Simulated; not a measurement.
**Ca2Se2: density, localisation and related maps**

```xyz
4

Ca    1.4970    0.2957   -0.6888
Ca   -1.4966   -0.2967    0.6891
Se    0.6480    0.8459    1.7717
Se   -0.6484   -0.8448   -1.7720
```

Geometry: PBE0-D4/def2-SVP.

These are results of RKS PBE0-D4/def2-TZVP, not measurements.

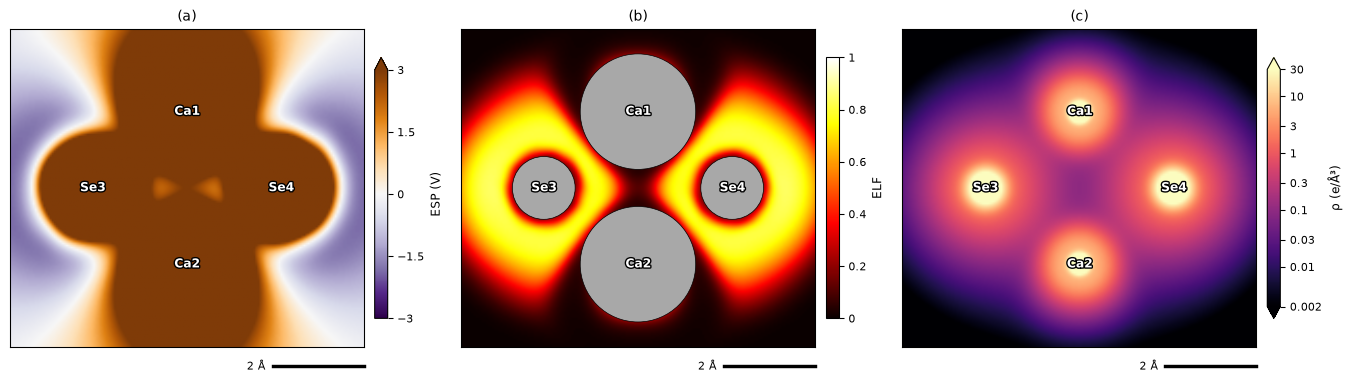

Figure 1. (a) molecular electrostatic potential; (b) ELF; (c) total electron density on the molecular plane. Grey discs cover the atomic cores in the ELF map.

Describe what can be read from this map.

Answer. Atoms in the plane: Ca and Se.
Ca–Se (2.66 Å): the density is about 0.34 e/Å³ at the midpoint; the ELF peaks at about 0.75 in the valence shell of Se, 1.1 Å from its nucleus, and falls to about 0.15 next to Ca; an ionic contact with no shared pair.
Ca–Ca (3.35 Å): ρ is about 0.1 e/Å³ halfway; the ELF is about 0.10 at the midpoint.
In this plane, outside the dense part of the molecule, the potential is most negative (−1.9 V) near Se3 and Se4.

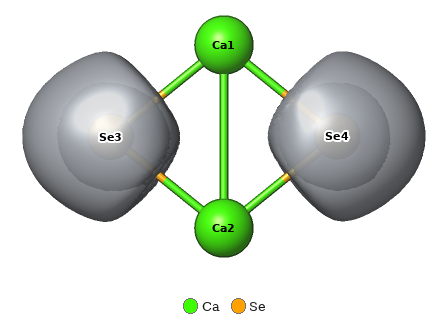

Figure 2. Isosurface of the ELF at 0.75 (grey), seen across its widest extent. Only the valence region is drawn (cores and ρ < 0.01 e/Å³ removed).

Describe the localisation domains.

Answer. The ELF exceeds this value in two regions wrapped around Se (the valence shell of each).

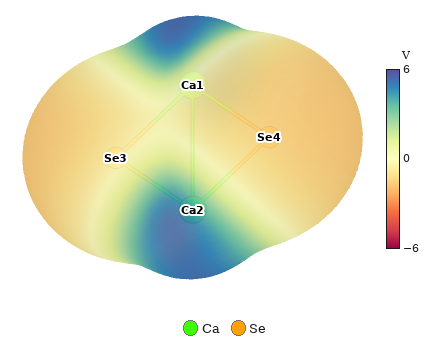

Figure 3. The molecular electrostatic potential painted on the density surface at 0.001 e/bohr³, seen at a tilt; red is negative and blue positive.

Which sites attract a positive test charge, and which a negative one?

Answer. A positive charge is drawn to the negative regions and a negative charge to the positive ones. The most negative region (about −1.7 V) lies over Se3 and Se4, the most positive (about +5.4 V) over Ca1 and Ca2.

Run time: the PBE0-D4/def2-TZVP single point behind this (4 atoms in its input) needed 4.6 s on 4 threads of Arm Neoverse V1. Command: `dft run in.yaml --threads 4 --pin off --events-out ev --progress --plain --max-ram 4787MiB`. The host was shared with other jobs. The program was a development build.
